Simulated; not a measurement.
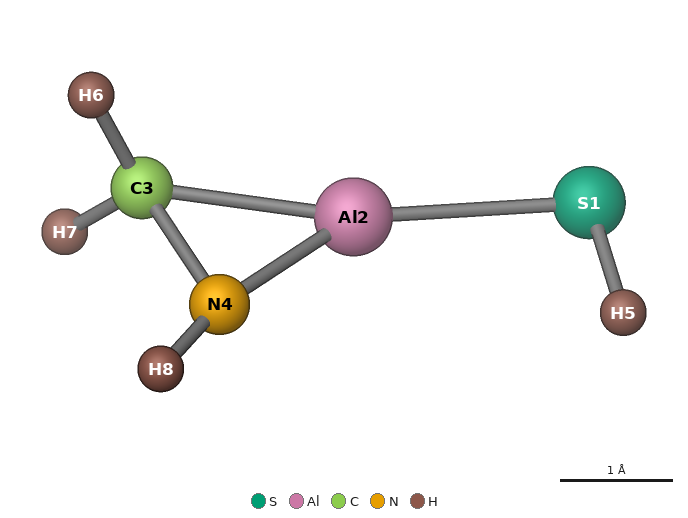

Orthographic view with a scale bar. Computed geometry: PBE0-D4/def2-TZVP optimisation. No frequency run is at hand to confirm it as a minimum.

Write Cartesian coordinates in Å in the frame of the picture: x to the right, y up, z towards the viewer, origin at the mean of the atomic positions.

```xyz
8
CH4AlNS
S    2.76   0.33  -0.81
Al   0.65   0.21  -0.31
C   -1.24   0.47  -0.21
N   -0.54  -0.58   0.64
H    3.06  -0.65   0.05
H   -1.69   1.29   0.34
H   -1.93   0.07  -0.96
H   -1.07  -1.15   1.27
```

Time and hardware: the PBE0-D4/def2-TZVP relaxation behind this (8 atoms in its input) took 31 s on 2 threads of AMD EPYC 7B13. The host was shared, so the time is rough. The program was a development build.
